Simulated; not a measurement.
# Calculations on CH$_{5}$BrSeSi

Part 1: Relaxation

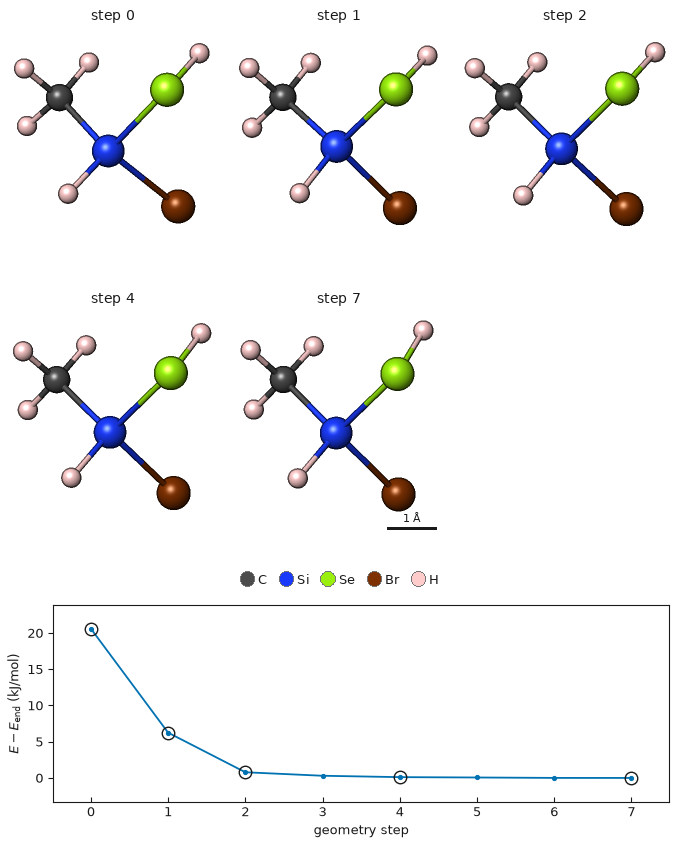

Frames of a relaxation of CH5BrSeSi, marked on the history of the run. A ball-and-stick model, seen at a tilt.

The run was meant to prepare an end point of a later path (hydrogen shift) calculation, from a guessed geometry; whether the relaxed structure still is that end point isn't judged here.

Theory: RKS BLYP-D4/def2-SVP. Set-up: no spin polarisation; force threshold 0.02 eV/Å; at most 50 steps.

Question: Describe the path.

Answer: An H atom moves most after the best rigid fit: 0.19 Å. By element the largest moves are H 0.19 Å, Br 0.18 Å, Se 0.12 Å, C 0.08 Å, Si 0.05 Å. Some distances before and after: C–Si 1.808 → 1.886 Å, H–Si 1.432 → 1.496 Å, Se–Si 2.250 → 2.313 Å, C–H 1.146 → 1.109 Å. Among the angles between lasting bonds that change: H–C–H 103.8° → 109.2°, Se–Si–Br 107.8° → 112.5°, Se–Si–H 108.5° → 104.1°. The energy falls by 20.6 kJ/mol in 7 geometry steps. Largest force component: 1.7 eV/Å at the start, 0.011 eV/Å at the end. Cost: 15 s on 2 threads of Intel(R) Xeon(R) Platinum 8488C (Sapphire Rapids), on a shared host, peak memory 0.19 GiB. From step 0 to 1: the Se atom moves most (0.17 Å), energy −14.4 kJ/mol. From step 1 to 2: an H atom moves most (0.08 Å), energy −5.47 kJ/mol. From step 2 to 4: an H atom moves most (0.06 Å), energy −0.67 kJ/mol. From step 4 to 7: an H atom moves most (0.10 Å), energy −0.11 kJ/mol.

Part 2: Relaxation

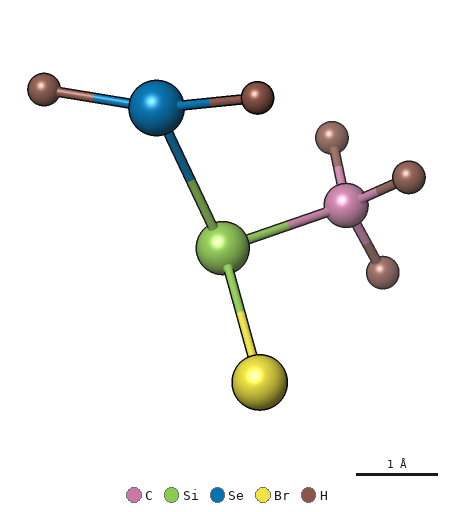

Starting structure of CH₅BrSeSi. The picture is a ball-and-stick view, seen from a free direction.

The run was meant to prepare an end point of a later path (hydrogen shift) calculation, from a guessed geometry; whether the relaxed structure still is that end point isn't judged here.

Method: RKS BLYP-D4/def2-SVP.

The input:
```yaml
crystal:
  periodic: [false, false, false]
  atoms:
    - { symbol: C, position_ang: [-0.7131, 0.7742, -0.4314] }
    - { symbol: Si, position_ang: [-0.1161, -0.7135, 0.4054] }
    - { symbol: Se, position_ang: [1.8183, -0.2165, 1.4416] }
    - { symbol: Br, position_ang: [0.3138, -2.3165, -1.1297] }
    - { symbol: H, position_ang: [-0.9313, 1.6078, 0.2926] }
    - { symbol: H, position_ang: [-1.7169, 0.5965, -0.9557] }
    - { symbol: H, position_ang: [0.0072, 1.1723, -1.1856] }
    - { symbol: H, position_ang: [1.55031, -0.52892, 2.91519] }
    - { symbol: H, position_ang: [2.4835, 0.2085, 0.1568] }
basis:
  gaussian: { orbitals: def2-SVP }
hamiltonian:
  xc: blyp
  dispersion: d4
relax:
  f_tol: 0.02
  max_steps: 50
```

Command:
```bash
dft run input.yaml --threads 2 --pin off --max-ram 3072MiB --backend cpu --events-out ev --progress --plain --runs-dir out
```

### Predict the outcome.

The largest move after the best rigid fit is that of H8, 1.01 Å. By element the largest moves are H 1.01 Å, Si 0.67 Å, Se 0.52 Å, Br 0.33 Å, C 0.10 Å. Near-neighbour distances that change, for instance: Si2–Se3 2.250 → 2.793 Å, C1–Si2 1.808 → 1.944 Å, Si2–Br4 2.261 → 2.376 Å, Se3–H8 1.530 → 1.496 Å. Bond angles that change, for instance: H8–Se3–H9 162.8° → 91.1°, Se3–Si2–Br4 107.8° → 85.8°, C1–Si2–Se3 108.4° → 92.6°. The energy falls by 2.961 eV in 14 accepted moves (17 points after the start). The largest force component goes from 2.3 to 0.0082 eV/Å. The line search rejected the trial steps at points 8, 13, 16 of the run, counted from 0. Cost: 34 s on 2 threads of Intel(R) Xeon(R) Platinum 8488C (Sapphire Rapids), with other jobs on the host, peak memory 0.19 GiB.

The structure at the end:

```xyz
9

C    -0.7060    0.7198   -0.3427
Si   -0.6784   -1.0772    0.3978
Se    1.8821   -0.7366    1.4608
Br    0.4093   -2.1658   -1.4124
H    -0.8664    1.4720    0.4604
H    -1.5904    0.7723   -1.0173
H     0.1819    1.0025   -0.9434
H     1.6939    0.3584    2.4628
H     2.3697    0.2387    0.4432
```

The end point in the same view:

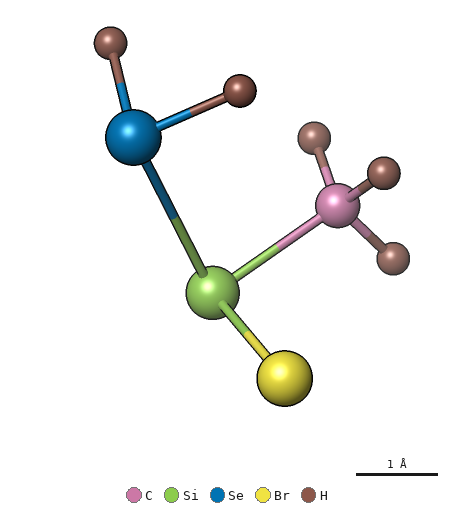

Part 3: Path

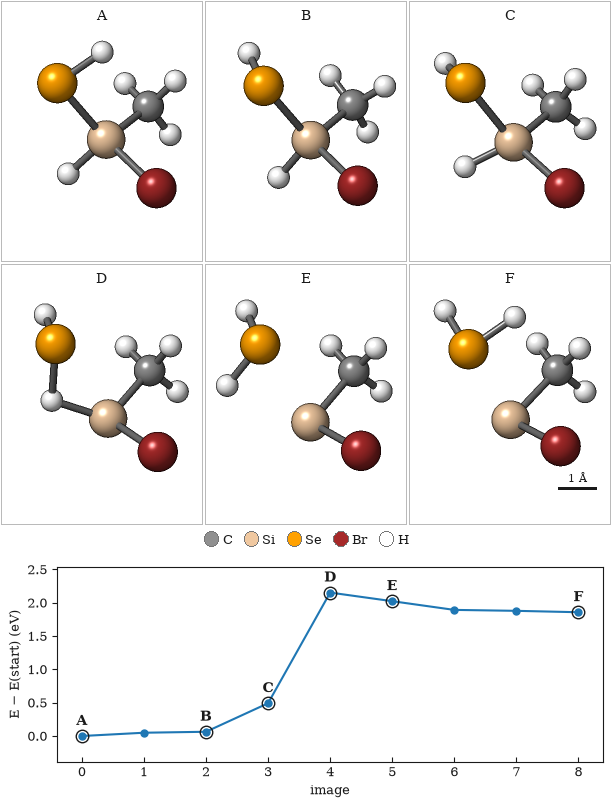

A nudged-elastic-band calculation for CH₅BrSeSi. Images are numbered from 0 (start) to 8 (end). Frames A to F are images 0, 2, 3, 4, 5, 8. The picture is a ball-and-stick view, seen from a free direction.

All numbers below come from RKS BLYP-D4/def2-SVP. Settings: 7 movable images; climbing image; force threshold 0.03 eV/Å; iteration limit 60; starting path through a guess of the saddle point.

Q: What happens along the path, and what is the barrier?

A: The highest point, image 4, lies 2.15 eV above the start and 0.30 eV above the end; the end is at +1.86 eV relative to the start. A hydrogen atom shifts from one atom to another. Breaking: H–Si (1.50 → 3.46 Å). Forming: H–Se (3.04 → 1.50 Å). The band converged in 18 iterations. The largest component of the band force went from 6.2 to 0.018 eV/Å. The climbing image converged on the top of the path. Its vibrational analysis gives one imaginary mode (368i cm⁻¹), as a transition state must have.
